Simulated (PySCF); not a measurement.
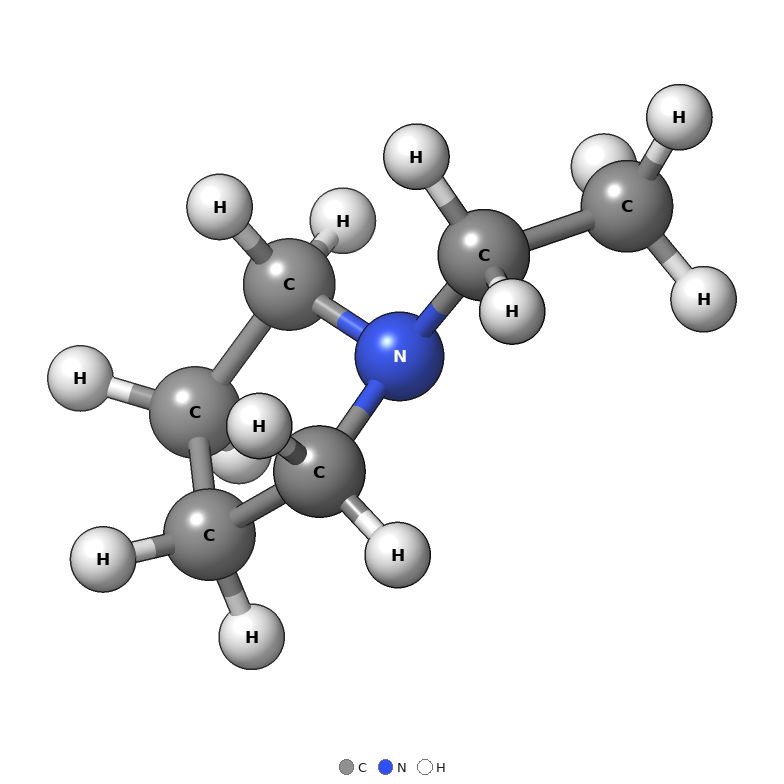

Geometry: an image of a reaction path computed with GFN2-xTB, not a minimum. Properties computed with PBE0/pcSseg-1, gas phase (PySCF 2.14.0).

Computed properties:

The species is C₆H₁₃N (`CCN1CCCC1`).
- dipole moment: 0.60 D
- HOMO energy (Kohn–Sham orbital): −6.01 eV
- LUMO energy (Kohn–Sham orbital): 1.44 eV
- HOMO–LUMO gap: 7.45 eV

Cost: the PBE0/pcSseg-1 NMR shielding run behind this (20 atoms in its input) took 19 s (wall time) on one thread of AMD EPYC 9R14, with a peak memory of 0.86 GiB. The host was shared, so the time is rough.
